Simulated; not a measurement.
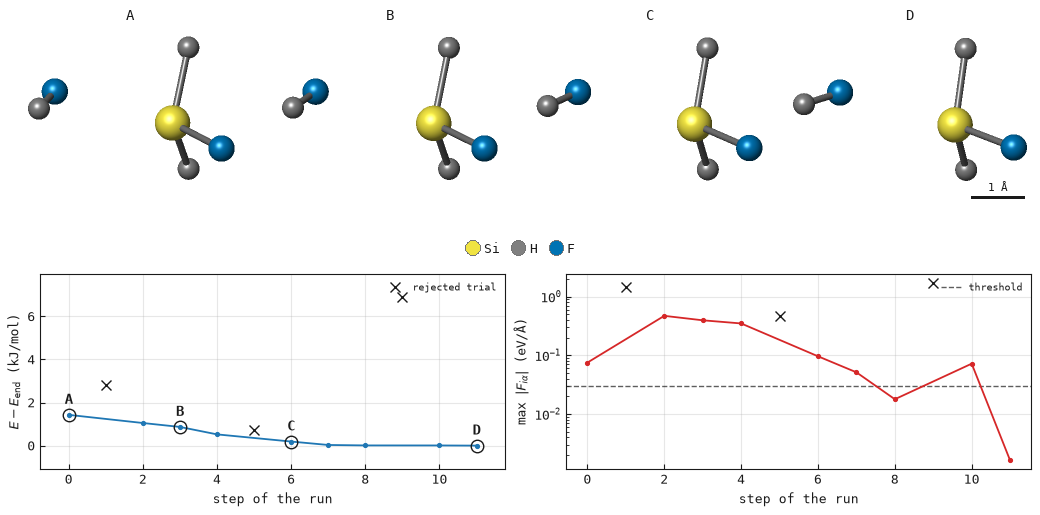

Frames of a relaxation of SiH₃F₂ (multiplicity 2), marked on the history of the run. Style: ball-and-stick. Shown at a tilt.

The run prepares an end point of a later path (reaction) calculation, from a guessed geometry.

The calculation used UKS PBE0-D4/def2-SVP.

Input file:
```yaml
crystal:
  periodic: [false, false, false]
  atoms:
    - { symbol: Si, position_ang: [0.282733, 0.000541, -0.12226] }
    - { symbol: H, position_ang: [0.279735, -0.004643, 2.539356] }
    - { symbol: F, position_ang: [1.294973, 0.00052, -1.403653] }
    - { symbol: H, position_ang: [-0.544337, 1.24243, -0.189119] }
    - { symbol: H, position_ang: [-0.544501, -1.241343, -0.189003] }
    - { symbol: F, position_ang: [-0.644602, 0.002495, 2.50278] }
magnetization:
  spin_polarized: true
  initial_magnetization: 1
basis:
  gaussian: { orbitals: def2-SVP }
hamiltonian:
  xc: pbe0
  dispersion: d4
relax:
  f_tol: 0.03
  max_steps: 50
```

Launched with:
```bash
dft run input.yaml --threads 1 --pin off --max-ram 2048MiB --backend cpu --events-out ev --progress --plain --runs-dir out
```

Describe the path.

Answer. After 8 accepted moves (11 points after the start) the energy has fallen by 1.43 kJ/mol. Largest force component: 0.075 eV/Å at the start, 0.0016 eV/Å at the end. The line search rejected the trial steps at points 1, 5, 9 of the run. The forces were under the threshold at step 8, but the run went on from there. The atom that moves furthest after the best rigid fit is H2 (0.36 Å). By element the largest moves are H 0.36 Å, F 0.24 Å, Si 0.11 Å. The run took 32 s on 1 thread of Intel(R) Xeon(R) Platinum 8259CL CPU @ 2.50GHz (Skylake/Cascade Lake), on a shared host, peak memory 0.16 GiB. From step 0 to 3: H2 moves most (0.12 Å), energy −0.56 kJ/mol. From step 3 to 6: H2 moves most (0.13 Å), energy −0.68 kJ/mol. From step 6 to 11: H2 moves most (0.11 Å), energy −0.19 kJ/mol.

```tsv
step	E − E(0), kJ/mol	largest force component, eV/Å	note
0	0.00	0.0751	
1	1.37	1.4386	rejected
2	-0.38	0.4699	
3	-0.56	0.3945	
4	-0.91	0.3487	
5	-0.71	0.4644	rejected
6	-1.24	0.0962	
7	-1.40	0.0513	
8	-1.42	0.0179	
9	5.45	1.7271	rejected
10	-1.42	0.0720	
11	-1.43	0.0016
```

Limits of the set-up: the start holds two separate molecules, 2.7 Å apart at their closest, whose relative position is a soft coordinate.
